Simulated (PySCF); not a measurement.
Run report: HBr, frequency calculation

The run: frequency calculation of HBr. Method and program: RKS PBE0-D4/def2-TZVP, density fitting (PySCF 2.14.0).

The geometry comes from this level: PBE0-D4/def2-TZVP.

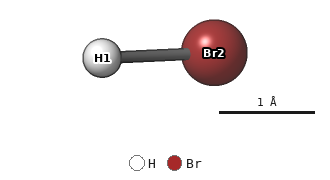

The structure (ball-and-stick view, seen at a tilt; atoms are numbered from 1 in the order of the input). Bond lengths as drawn: Br–H 1.42 Å.

Input
```python
import json, numpy as np
from pyscf import gto, scf, dft, mp, cc
EV, BOHR = 27.211386245988, 0.529177210903
mol = gto.M(atom="""
H 1.088670 0.436239 -1.964833
Br 0.461643 -0.775786 -1.569953
""", basis="def2-tzvp", charge=0, spin=0, max_memory=7225, verbose=0)
def mean_field(mol, dm=None):
    mf = dft.RKS(mol, xc="pbe0").density_fit()
    mf.conv_tol = 1e-9; mf.grids.level = 4
    mf.kernel(dm0=dm)
    if not mf.converged: mf = mf.newton().run(mf.mo_coeff, mf.mo_occ)
    assert mf.converged
    return mf
def d4(mol):
    from pyscf.dispersion.dftd4 import DFTD4Dispersion
    real = gto.M(atom=[(mol.atom_pure_symbol(i), mol.atom_coord(i)) for i in range(2)], unit='B', charge=mol.charge, spin=None, basis='def2-svp', verbose=0)
    r = DFTD4Dispersion(real, xc="pbe0", atm=True).get_dispersion(grad=True); return r["energy"], r["gradient"]
def energy_and_gradient(mol, dm=None):
    mf = mean_field(mol, dm); e, g = d4(mol)
    return mf, (mf.e_tot + e) * EV, (mf.nuc_grad_method().kernel()[:2] + g) * EV / BOHR
out = {}
from pyscf.hessian import thermo
mf = mean_field(mol); n = mol.natm; h = mf.Hessian().kernel(); x0 = mol.atom_coords()
for i in range(n):
    for a in range(3):
        g = []
        for s in (1, -1):
            x = x0.copy(); x[i, a] += s * 0.005; g.append(d4(mol.set_geom_(x, unit='B', inplace=False))[1])
        h[i, :, a, :] += (g[0] - g[1]) / 0.01
for i in range(n): h[i, i] -= h[i].sum(0)  # translational sum rule: the analytic Hessian lacks the grid's response
w = thermo.harmonic_analysis(mol, h, imaginary_freq=False)['freq_wavenumber']; r = w[w > 0] * 1.239842e-4; T = [298.15, 498.15, 698.15, 898.15]
print("Vibrations: " + " ".join(f"{a:.2f}" for a in w) + f" cm⁻¹, zero-point energy {r.sum() / 2:.6f} eV")
A = [r.sum() / 2 + 8.617333e-5 * t * np.log(1 - np.exp(-r / 8.617333e-5 / t)).sum() for t in T]
out.update(energy=(mf.e_tot + d4(mol)[0]) * EV, converged=True, hessian=(h.transpose(0, 2, 1, 3).reshape(3 * n, -1) * EV / BOHR**2).round(5).tolist(), temperatures=T, free_energy=A)
out['s2'] = mf.spin_square()[0]; out['nelec'] = mol.nelec
print(f"Total energy {out['energy']:.6f} eV, <S^2> {out['s2']:.4f}")
json.dump(out, open("out.json", "w"), default=float)
```

Launch command:
```bash
OMP_NUM_THREADS=4 python run.py
```

The program's output
```
Vibrations: 2666.76 cm⁻¹, zero-point energy 0.165318 eV
Total energy -70054.579554 eV, <S^2> 0.0000
```

Results in brief

```csv
quantity,value
outcome,converged
total energy,−70054.5796 eV
hardware,"4 threads of Oxide Virtual Turin-like, 27 GiB of memory available, shared host"
wall time,5.6 s (CPU time 16 s)
peak memory,0.58 GiB
```
